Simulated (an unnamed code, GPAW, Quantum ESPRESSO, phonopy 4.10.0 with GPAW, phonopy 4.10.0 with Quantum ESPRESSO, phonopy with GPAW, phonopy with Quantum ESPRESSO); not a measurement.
# BiBr3 (Pm-3m): what a setting does to phonons from forces

Wanted: convergence of finite-displacement phonons of BiBr3 (Pm-3m).

Method: DFT LDA, scalar-relativistic, plane waves, JTH PAW pseudopotentials (first level), in Quantum ESPRESSO 7.5.

The structure was built from a prototype and need not be the compound's stable phase.

## Step 1: The starting structure

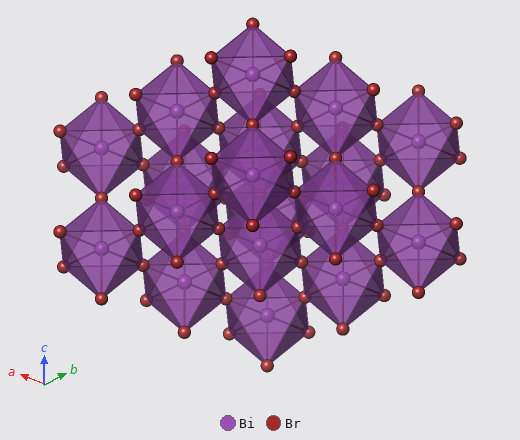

Start, viewed from a free direction; bismuth purple, bromine red. 2×2×1 cells are drawn. Some periodic images of atoms are drawn too.

## Step 2: A probe with smearing

A cheap run with smearing and empty bands tells whether the crystal has a gap, which sets the smearing width and the k meshes later on.

This step: DFT LDA, scalar-relativistic, plane waves, PAW; PAW set soft_1 (unnamed code).

input.yaml reads:

```yaml
crystal:
  lattice:
    - [5.8006, 0.0, 0.0]
    - [0.0, 5.8006, 0.0]
    - [0.0, 0.0, 5.8006]
  atoms:
    - { symbol: Bi, position: [0.0, 0.0, 0.0] }
    - { symbol: Br, position: [0.5, 0.0, 0.0] }
    - { symbol: Br, position: [0.0, 0.5, 0.0] }
    - { symbol: Br, position: [0.0, 0.0, 0.5] }
kpoints:
  mp_grid: { grid: [4, 4, 4] }
hamiltonian:
  xc: lda
  pseudopotentials: { kind: paw, paw: { folder: soft_1 }, xc_functional: pbe }
scf:
  occupations: { method: gaussian, width: 0.1 }
output:
  forces: true
  stress: true
  eigenvalues: true
```

Run with:

```bash
dft run input.yaml --threads 2 --pin off --max-ram 5120MiB --backend cpu --events-out ev --progress --plain --runs-dir out
```

Numbers of over 12 decimals in the logs are rounded to 6 here.

Log:

```text
Engine: dft, aarch64-unknown-linux-gnu
Pseudopotentials: kind: paw
Pseudopotential: Bi, paw, valence charge 15, recommended cutoff 420 eV (normal), soft_1/Bi.paw
Pseudopotential: Br, paw, valence charge 7, recommended cutoff 420 eV (normal), soft_1/Br.paw
Functional definition: SPW92
  exchange = slater_x
  correlation = pw_c
Crystal: 4 atoms, lattice volume = 195.173 Å³
Basis set: ecut = 420 eV, 3791 PW (Γ)
Bands: 22, of which v1, the nominal top of the filled ones, is band 18 counted from 1 (17 counted from 0)
Symmetry: 48 space group operations
Space group: Pm-3m (ITA 221), of the structure as read, at distance tolerance 5.8e-5 Å
k-points: 10 of 64
Non-local potential: Bi, projectors of the file, l = 0: 2, l = 1: 2, l = 2: 2, l = 3: 1
Non-local potential: Br, projectors of the file, l = 0: 2, l = 1: 2, l = 2: 2
PAW form: soft (Blöchl's): semilocal exchange-correlation on the pseudo side does not see the compensation charge
[...]
E_smearing   = -0.000000  (= −TS)
  E_closure    = 0.000000  (closes the sum)
  Σ components = -20171.256515   (vs F -20171.256515, Δ=0.00e0)
--- Forces (eV/Å), atoms counted from 1 ---
  atom   1  Bi    -0.00000000    -0.00000000    -0.00000000
  atom   2  Br     0.00000000    -0.00000000     0.00000000
  atom   3  Br     0.00000000     0.00000000     0.00000000
  atom   4  Br     0.00000000    -0.00000000    -0.00000000
  max |Σ_I F_I| component: 1.60e-30 eV/Å
--- Stress (GPa, compression-positive) ---
       -2.544730       0.000000       0.000000
        0.000000      -2.544730       0.000000
        0.000000       0.000000      -2.544730
  P = ⅓ Tr σ = -2.5447 GPa (-25.447 kbar)
--- Band table (eV; the first three rows and the last of 10) ---
  k-point 0: bands = [... 14 lower, -0.9554, -0.9275, -0.9275, -0.9275, 5.0704, 5.2362, 5.2362, 5.2362]
  k-point 1: bands = [... 14 lower, -1.0367, -0.9670, -0.9381, -0.9381, 3.4585, 5.0157, 5.0157, 5.5562]
  k-point 2: bands = [... 14 lower, -1.1469, -1.0055, -0.9358, -0.9358, 1.6136, 4.8769, 4.8769, 6.5225]
  k-point 9: bands = [... 14 lower, -0.4265, -0.4265, -0.4265, -0.1944, 0.5770, 0.5770, 0.5770, 6.4142]
[key lines of the parts left out:]
SCF converged after 7 iterations
Free energy (F): -20171.256515 eV
Fermi energy:    0.184368 eV
```

The job ended after 1.9 s (2 threads of Arm Neoverse V1, shared host; peak memory 0.37 GiB).

Worked out from the results:

```yaml
pressure: -2.545 GPa
volume_per_atom: 48.79 Å³
gap_on_the_k_mesh: 0.7714 eV
```

A gap of 0.77 eV opens on this mesh, so the crystal is taken as an insulator; the start stands at -2.5 GPa.

## Step 3: Relaxing the cell, Quantum ESPRESSO LDA

A level has its own equilibrium cell, which is sought here; levels that aren't relaxed below take the first one's cell. Plane waves with JTH PAW potentials: the basis doesn't move with the atoms and converges with the cutoff.

This step: DFT LDA, scalar-relativistic, plane waves, JTH PAW pseudopotentials (Quantum ESPRESSO 7.5).

relax.py reads:

```python
import os
import numpy as np
from ase.io import read, write
from ase.calculators.espresso import Espresso, EspressoProfile
from ase.constraints import FixSymmetry
from ase.optimize import BFGS
from ase.filters import FrechetCellFilter

def calculator(label):
    return Espresso(profile=EspressoProfile(command='mpirun -n 2 pw.x -nk 2', pseudo_dir=os.path.abspath('pseudo')), directory=label,
                    pseudopotentials={'Bi': 'Bi.upf', 'Br': 'Br.upf'}, kpts=(4, 4, 4),
                    input_data=dict(ecutwfc=54.0, ecutrho=270.0, occupations='smearing', smearing='gaussian', degauss=0.002, conv_thr=1e-10,
                                    mixing_beta=0.7, electron_maxstep=200, tprnfor=True, tstress=True))

atoms = read('POSCAR')
atoms.set_constraint(FixSymmetry(atoms, symprec=1e-3))
atoms.calc = calculator('relax')
opt = BFGS(FrechetCellFilter(atoms), trajectory='relax.traj')
if not opt.run(fmax=0.002, steps=80):
    raise RuntimeError('relaxation not converged')
print('cell', atoms.cell.cellpar().round(4), 'volume per atom', round(atoms.get_volume() / len(atoms), 4))
```

POSCAR reads:

```
Bi Br
 1.0000000000000000
     5.8006000000000002    0.0000000000000000    0.0000000000000000
     0.0000000000000000    5.8006000000000002    0.0000000000000000
     0.0000000000000000    0.0000000000000000    5.8006000000000002
 Bi  Br 
   1   3
Direct
  0.0000000000000000  0.0000000000000000  0.0000000000000000
  0.5000000000000000  0.0000000000000000  0.0000000000000000
  0.0000000000000000  0.5000000000000000  0.0000000000000000
  0.0000000000000000  0.0000000000000000  0.5000000000000000
```

Run with:

```bash
python relax.py
```

Log:

```text
[clock times left out]
Step          Energy          fmax
BFGS:    0   -20092.485366        0.805007
BFGS:    1   -20092.511350        0.748616
BFGS:    2   -20092.648074        0.148933
BFGS:    3   -20092.654806        0.020629
BFGS:    4   -20092.654566        0.000483
cell [ 5.5984  5.5984  5.5984 90.     90.     90.    ] volume per atom 43.8666
```

The steps of the relaxation:

| step | energy less that of the first step (eV) | volume (Å³) |
| --- | --- | --- |
| 1 | 0.0000 | 195.17 |
| 2 | -0.0260 | 193.50 |
| 3 | -0.1627 | 172.56 |
| 4 | -0.1694 | 175.87 |
| 5 | -0.1692 | 175.47 |

| conventional cell, symmetrised | before | after | change |
| --- | --- | --- | --- |
| a (Å) | 5.801 | 5.598 | -3.5 % |
| b (Å) | 5.801 | 5.598 | -3.5 % |
| c (Å) | 5.801 | 5.598 | -3.5 % |
| volume (Å³/atom) | 48.79 | 43.87 | -10.1 % |

Final coordinates:

```cif
data_structure
_symmetry_space_group_name_H-M 'P 1'
_symmetry_Int_Tables_number 1
_cell_length_a 5.5984
_cell_length_b 5.5984
_cell_length_c 5.5984
_cell_angle_alpha 90.000
_cell_angle_beta 90.000
_cell_angle_gamma 90.000
_cell_volume 175.47
loop_
_atom_site_label
_atom_site_type_symbol
_atom_site_fract_x
_atom_site_fract_y
_atom_site_fract_z
_atom_site_occupancy
Bi1 Bi 0.00000 0.00000 0.00000 1
Br2 Br 0.50000 0.00000 0.00000 1
Br3 Br 0.00000 0.50000 0.00000 1
Br4 Br 0.00000 0.00000 0.50000 1
```

Worked out from the results:

| Quantity | Value |
| --- | --- |
| volume per atom | 43.87 Å³ |

The cutoff is raised for this step, since the stress converges more slowly than the forces and a low one would shrink the cell.

## Step 4: Displaced cells, Quantum ESPRESSO LDA (own cell)

At the zone centre all cells move alike, so single atoms of the unit cell are moved, by 0.02 Å along the few directions that symmetry leaves unlike. A plane-wave run of another program serves as the yardstick of the series.

forces.py reads:

```python
import os
import numpy as np
from ase.io import read, write
from ase.calculators.espresso import Espresso, EspressoProfile
from glob import glob

def calculator(label):
    return Espresso(profile=EspressoProfile(command='mpirun -n 2 pw.x -nk 2', pseudo_dir=os.path.abspath('pseudo')), directory=label,
                    pseudopotentials={'Bi': 'Bi.upf', 'Br': 'Br.upf'}, kpts=(4, 4, 4),
                    input_data=dict(ecutwfc=40.0, ecutrho=200.0, occupations='smearing', smearing='gaussian', degauss=0.002, conv_thr=1e-10,
                                    mixing_beta=0.7, electron_maxstep=200, tprnfor=True, tstress=False))

forces = []
for name in sorted(glob('POSCAR-*')):
    atoms = read(name, format='vasp')
    atoms.calc = calculator(name.replace('POSCAR', 'disp'))
    forces.append(atoms.get_forces())
    print(name, 'energy', round(atoms.get_potential_energy(), 6), 'eV  largest force', round(float(abs(forces[-1]).max()), 5), 'eV/A', flush=True)
np.save('forces.npy', np.array(forces))
```

POSCAR reads:

```
Bi Br
 1.0000000000000000
     5.5984077999999995    0.0000000000000000    0.0000000000000000
     0.0000000000000000    5.5984077999999995    0.0000000000000000
     0.0000000000000000    0.0000000000000000    5.5984077999999995
 Bi  Br 
   1   3
Direct
  0.0000000000000000  0.0000000000000000  0.0000000000000000
  0.5000000000000000  0.0000000000000000  0.0000000000000000
  0.0000000000000000  0.5000000000000000  0.0000000000000000
  0.0000000000000000  0.0000000000000000  0.5000000000000000
```

displace.py reads:

```python
import phonopy
from phonopy.interface.calculator import read_crystal_structure, write_supercells_with_displacements

cell, info = read_crystal_structure('POSCAR', interface_mode='vasp')
ph = phonopy.Phonopy(cell, supercell_matrix=[1, 1, 1], primitive_matrix='P')
ph.generate_displacements(distance=0.02)
write_supercells_with_displacements('vasp', ph.supercell, ph.supercells_with_displacements)
ph.save('phonopy_disp.yaml')
print(len(ph.supercells_with_displacements), 'displaced supercells of', len(ph.supercell), 'atoms')
```

Run with:

```bash
python displace.py
python forces.py
```

Log:

```text
POSCAR-001 energy -20092.629758 eV  largest force 0.03005 eV/A
POSCAR-002 energy -20092.629518 eV  largest force 0.00831 eV/A
```

The largest force components lie between 0.0083 and 0.030 eV/Å. The forces are taken at 40 Ry, well under the cutoff of the relaxation, so they carry a larger basis error.

## Step 5: Force constants by phonopy, Quantum ESPRESSO LDA (own cell)

Forces over shifts give the constants, symmetry fills in the rest, and the drift of the forces is removed so that the acoustic modes vanish at Γ.

phonons.py reads:

```python
import numpy as np
import phonopy

ph = phonopy.load('phonopy_disp.yaml', produce_fc=False, is_nac=False)
f = np.load('forces.npy')
ph.forces = f - f.mean(axis=1, keepdims=True)
ph.produce_force_constants()
ph.symmetrize_force_constants()
ph.run_qpoints([[0, 0, 0]])
print('THz', np.round(ph.qpoints.frequencies[0], 3))
ph.set_irreps([0, 0, 0], degeneracy_tolerance=0.05)
ph.show_irreps()
```

Run with:

```bash
python phonons.py
```

Log:

```text
THz [-1.846 -1.846 -1.846 -1.069 -1.069 -1.069 -0.762 -0.762 -0.762  0.
  0.     0.   ]

-------------------------------
  Irreducible representations
-------------------------------
q-point: [0. 0. 0.]
Point group: m-3m
Point group at q-point: m-3m

Original rotation matrices:

     1         2         3         4         5         6
 --------  --------  --------  --------  --------  --------
  1  0  0  -1  0  0   0 -1  0   0  1  0  -1  0  0   1  0  0
  0  1  0   0 -1  0   1  0  0  -1  0  0   0 -1  0   0  1  0
  0  0  1   0  0 -1   0  0  1   0  0 -1   0  0  1   0  0 -1

     7         8         9        10        11        12
 --------  --------  --------  --------  --------  --------
  0  1  0   0 -1  0   1  0  0  -1  0  0   0 -1  0   0  1  0
 -1  0  0   1  0  0   0 -1  0   0  1  0  -1  0  0   1  0  0
  0  0  1   0  0 -1   0  0 -1   0  0  1   0  0 -1   0  0  1

    13        14        15        16        17        18
 --------  --------  --------  --------  --------  --------
 -1  0  0   1  0  0   0  1  0   0 -1  0   0  0  1   0  0 -1
  0  1  0   0 -1  0   1  0  0  -1  0  0   1  0  0  -1  0  0
  0  0 -1   0  0  1   0  0 -1   0  0  1   0  1  0   0 -1  0

    19        20        21        22        23        24
 --------  --------  --------  --------  --------  --------
  0  0  1   0  0 -1   0  0  1   0  0 -1   0  0  1   0  0 -1
  0 -1  0   0  1  0  -1  0  0   1  0  0   0  1  0   0 -1  0
  1  0  0  -1  0  0   0 -1  0   0  1  0  -1  0  0   1  0  0

    25        26        27        28        29        30
 --------  --------  --------  --------  --------  --------
  0  0 -1   0  0  1   0  0 -1   0  0  1   0  0 -1   0  0  1
  1  0  0  -1  0  0   0 -1  0   0  1  0  -1  0  0   1  0  0
  0 -1  0   0  1  0  -1  0  0   1  0  0   0  1  0   0 -1  0

    31        32        33        34        35        36
 --------  --------  --------  --------  --------  --------
  0  0 -1   0  0  1   0  1  0   0 -1  0   1  0  0  -1  0  0
[...]
37        38        39        40        41        42
 --------  --------  --------  --------  --------  --------
[...]
43        44        45        46        47        48
 --------  --------  --------  --------  --------  --------
[...]
Transformation matrix:

 1.000  0.000  0.000
 0.000  1.000  0.000
 0.000  0.000  1.000

Rotation matrices after transformation matrix:

     E         i        C4        S4       C4^2       sgh
 --------  --------  --------  --------  --------  --------
[...]
C4        S4       C4^2       sgh       C2        sgd
 --------  --------  --------  --------  --------  --------
[...]
C4^2       sgh       C2        sgd       C3        S6
 --------  --------  --------  --------  --------  --------
[...]
C2        sgd       C3        S6        C4        S4
 --------  --------  --------  --------  --------  --------
[...]
C3        S6        C2        sgd       C3        S6
 --------  --------  --------  --------  --------  --------
[...]
C4        S4        C3        S6        C4        S4
 --------  --------  --------  --------  --------  --------
[...]
0  1  0   0 -1  0   0  0  1   0  0 -1   0  0  1   0  0 -1
  1  0  0  -1  0  0   1  0  0  -1  0  0   0 -1  0   0  1  0

    C3        S6        C2        sgd       C3        S6
 --------  --------  --------  --------  --------  --------
  0 -1  0   0  1  0  -1  0  0   1  0  0   0 -1  0   0  1  0
  0  0  1   0  0 -1   0  0  1   0  0 -1   0  0 -1   0  0  1
 -1  0  0   1  0  0   0  1  0   0 -1  0   1  0  0  -1  0  0

    C2        sgd       C3        S6        C4        S4
 --------  --------  --------  --------  --------  --------
 -1  0  0   1  0  0   0  1  0   0 -1  0   1  0  0  -1  0  0
  0  0 -1   0  0  1   0  0 -1   0  0  1   0  0 -1   0  0  1
  0 -1  0   0  1  0  -1  0  0   1  0  0   0  1  0   0 -1  0

Character table:

  1 (  -1.846): T1u
    ( 3,   0.0) ( 3, 180.0) ( 1,   0.0) ( 1, 180.0) ( 1, 180.0) ( 1,   0.0)
    ( 1,   0.0) ( 1, 180.0) ( 1, 180.0) ( 1,   0.0) ( 1, 180.0) ( 1,   0.0)
    ( 1, 180.0) ( 1,   0.0) ( 1, 180.0) ( 1,   0.0) ( 0,   0.0) ( 0,   0.0)
    ( 1, 180.0) ( 1,   0.0) ( 0,   0.0) ( 0,   0.0) ( 1,   0.0) ( 1, 180.0)
    ( 0,   0.0) ( 0,   0.0) ( 1, 180.0) ( 1,   0.0) ( 0,   0.0) ( 0,   0.0)
    ( 1,   0.0) ( 1, 180.0) ( 0,   0.0) ( 0,   0.0) ( 1,   0.0) ( 1, 180.0)
    ( 0,   0.0) ( 0,   0.0) ( 1, 180.0) ( 1,   0.0) ( 0,   0.0) ( 0,   0.0)
    ( 1, 180.0) ( 1,   0.0) ( 0,   0.0) ( 0,   0.0) ( 1,   0.0) ( 1, 180.0)

  4 (  -1.069): T2u
    ( 3,   0.0) ( 3, 180.0) ( 1, 180.0) ( 1,   0.0) ( 1, 180.0) ( 1,   0.0)
    ( 1, 180.0) ( 1,   0.0) ( 1, 180.0) ( 1,   0.0) ( 1,   0.0) ( 1, 180.0)
    ( 1, 180.0) ( 1,   0.0) ( 1,   0.0) ( 1, 180.0) ( 0,   0.0) ( 0,   0.0)
    ( 1,   0.0) ( 1, 180.0) ( 0,   0.0) ( 0,   0.0) ( 1, 180.0) ( 1,   0.0)
    ( 0,   0.0) ( 0,   0.0) ( 1,   0.0) ( 1, 180.0) ( 0,   0.0) ( 0,   0.0)
    ( 1, 180.0) ( 1,   0.0) ( 0,   0.0) ( 0,   0.0) ( 1, 180.0) ( 1,   0.0)
    ( 0,   0.0) ( 0,   0.0) ( 1,   0.0) ( 1, 180.0) ( 0,   0.0) ( 0,   0.0)
    ( 1,   0.0) ( 1, 180.0) ( 0,   0.0) ( 0,   0.0) ( 1, 180.0) ( 1,   0.0)

  7 (  -0.762): T1u
[...]
10 (  -0.000): T1u
    ( 3,   0.0) ( 3, 180.0) ( 1,   0.0) ( 1, 180.0) ( 1, 180.0) ( 1,   0.0)
    ( 1,   0.0) ( 1, 180.0) ( 1, 180.0) ( 1,   0.0) ( 1, 180.0) ( 1,   0.0)
    ( 1, 180.0) ( 1,   0.0) ( 1, 180.0) ( 1,   0.0) ( 0,   0.0) ( 0,   0.0)
    ( 1, 180.0) ( 1,   0.0) ( 0,   0.0) ( 0,   0.0) ( 1,   0.0) ( 1, 180.0)
    ( 0,   0.0) ( 0,   0.0) ( 1, 180.0) ( 1,   0.0) ( 0,   0.0) ( 0,   0.0)
    ( 1,   0.0) ( 1, 180.0) ( 0,   0.0) ( 0,   0.0) ( 1,   0.0) ( 1, 180.0)
    ( 0,   0.0) ( 0,   0.0) ( 1, 180.0) ( 1,   0.0) ( 0,   0.0) ( 0,   0.0)
    ( 1, 180.0) ( 1,   0.0) ( 0,   0.0) ( 0,   0.0) ( 1,   0.0) ( 1, 180.0)
```

Worked out from the results:

- highest optical zone-centre mode (no LO-TO term): -25.41 cm⁻¹
- lowest optical zone-centre mode: -61.57 cm⁻¹

No LO-TO term; unit eigenvectors of the mass-weighted matrix. Modes at Γ, with each element's share of the kinetic energy (negative means imaginary):

| mode | frequency (cm⁻¹) | symmetry | Bi % | Br % |
| --- | --- | --- | --- | --- |
| 1 | -61.6 | T1u | 51 | 49 |
| 2 | -61.6 | T1u | 51 | 49 |
| 3 | -61.6 | T1u | 51 | 49 |
| 4 | -35.7 | T2u | 0 | 100 |
| 5 | -35.7 | T2u | 0 | 100 |
| 6 | -35.7 | T2u | 0 | 100 |
| 7 | -25.4 | T1u | 2 | 98 |
| 8 | -25.4 | T1u | 2 | 98 |
| 9 | -25.4 | T1u | 2 | 98 |
| 10 | 0.0 | T1u | 47 | 53 |
| 11 | 0.0 | T1u | 47 | 53 |
| 12 | 0.0 | T1u | 47 | 53 |

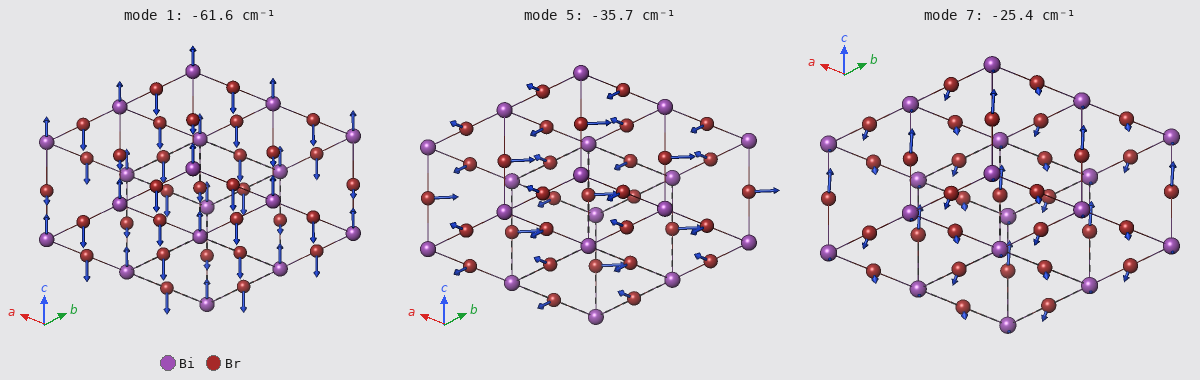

Displacement patterns of modes 1, 5 and 7 at Γ; arrows are exaggerated. 2×2×1 cells are drawn. Some periodic images of atoms are drawn too.

The lowest optical mode at Γ is imaginary, 62i cm⁻¹.

## Step 6: Forces on displaced atoms, shift 0.02 Å

A small shift can drown in the noise of the forces and a large one picks up anharmonic terms, so the shift is scanned. Atomic orbitals (szp(dzp)) on a grid make a smaller and less complete basis than plane waves.

This step: DFT LDA, scalar-relativistic, numerical atomic orbitals (szp(dzp)), GPAW PAW setups (GPAW 26.7.0).

forces.py reads:

```python
import os
import numpy as np
from ase.io import read, write
from gpaw import GPAW, FermiDirac
from glob import glob
from ase.parallel import parprint, world

def calculator(label):
    return GPAW(mode='lcao', basis='szp(dzp)', h=0.14, xc='LDA', kpts={'size': (4, 4, 4), 'gamma': True},
                occupations=FermiDirac(0.01), convergence={'density': 1e-7}, maxiter=200, txt=label + '.txt')

forces = []
for name in sorted(glob('POSCAR-*')):
    atoms = read(name, format='vasp')
    atoms.calc = calculator(name.replace('POSCAR', 'disp'))
    forces.append(atoms.get_forces())
    parprint(name, 'energy', round(atoms.get_potential_energy(), 6), 'eV  largest force', round(float(abs(forces[-1]).max()), 5), 'eV/A', flush=True)
if world.rank == 0:
    np.save('forces.npy', np.array(forces))
```

POSCAR is that of step 4.

displace.py is that of step 4.

Run with:

```bash
python displace.py
mpirun -n 2 gpaw python forces.py
```

Log:

```text
POSCAR-001 energy -10.50804 eV  largest force 0.04406 eV/A
POSCAR-002 energy -10.507966 eV  largest force 0.03118 eV/A
```

The largest force components lie between 0.031 and 0.044 eV/Å.

## Step 7: Force constants by phonopy, shift 0.02 Å

phonons.py is that of step 5.

Run with:

```bash
python phonons.py
```

Log:

```text
THz [-2.268 -2.268 -2.268 -1.21  -1.21  -1.21  -0.    -0.     0.     2.869
  2.869  2.869]

-------------------------------
  Irreducible representations
-------------------------------
q-point: [0. 0. 0.]
Point group: m-3m
Point group at q-point: m-3m

Original rotation matrices:

     1         2         3         4         5         6
 --------  --------  --------  --------  --------  --------
  1  0  0  -1  0  0   0 -1  0   0  1  0  -1  0  0   1  0  0
  0  1  0   0 -1  0   1  0  0  -1  0  0   0 -1  0   0  1  0
  0  0  1   0  0 -1   0  0  1   0  0 -1   0  0  1   0  0 -1

     7         8         9        10        11        12
 --------  --------  --------  --------  --------  --------
[...]
13        14        15        16        17        18
 --------  --------  --------  --------  --------  --------
[...]
37        38        39        40        41        42
[...]
43        44        45        46        47        48
[...]
Transformation matrix:

 1.000  0.000  0.000
 0.000  1.000  0.000
 0.000  0.000  1.000
[...]
C4^2       sgh       C2        sgd       C3        S6
[...]
C2        sgd       C3        S6        C4        S4
[...]
C3        S6        C2        sgd       C3        S6
[...]
C4        S4        C3        S6        C4        S4
[...]
C3        S6        C2        sgd       C3        S6
 --------  --------  --------  --------  --------  --------
[...]
C2        sgd       C3        S6        C4        S4
 --------  --------  --------  --------  --------  --------
[...]
0  0 -1   0  0  1   0  0 -1   0  0  1   0  0 -1   0  0  1
  0 -1  0   0  1  0  -1  0  0   1  0  0   0  1  0   0 -1  0

Character table:

  1 (  -2.268): T1u
    ( 3,   0.0) ( 3, 180.0) ( 1,   0.0) ( 1, 180.0) ( 1, 180.0) ( 1,   0.0)
    ( 1,   0.0) ( 1, 180.0) ( 1, 180.0) ( 1,   0.0) ( 1, 180.0) ( 1,   0.0)
    ( 1, 180.0) ( 1,   0.0) ( 1, 180.0) ( 1,   0.0) ( 0,   0.0) ( 0,   0.0)
[...]
4 (  -1.210): T2u
[...]
7 (  -0.000): T1u
[...]
10 (   2.869): T1u
[...]
( 0,   0.0) ( 0,   0.0) ( 1, 180.0) ( 1,   0.0) ( 0,   0.0) ( 0,   0.0)
    ( 1, 180.0) ( 1,   0.0) ( 0,   0.0) ( 0,   0.0) ( 1,   0.0) ( 1, 180.0)
```

The highest optical mode goes from 25i cm⁻¹ in the first run to 96 cm⁻¹ in the same cell.

(Part 1 of 3 ends here.)

[Host names and launcher messages were left out of these logs when they were recorded.]

[Logs are printed without paths, hosts, clocks, repeated set-up lines and the standing remarks that a program may print on its own settings, such as how far it seeks lower states.]

[Hosts, paths, dates, database ids (printed as entryN), source tags and the programs' standing remarks are cut or masked in the printed files.]
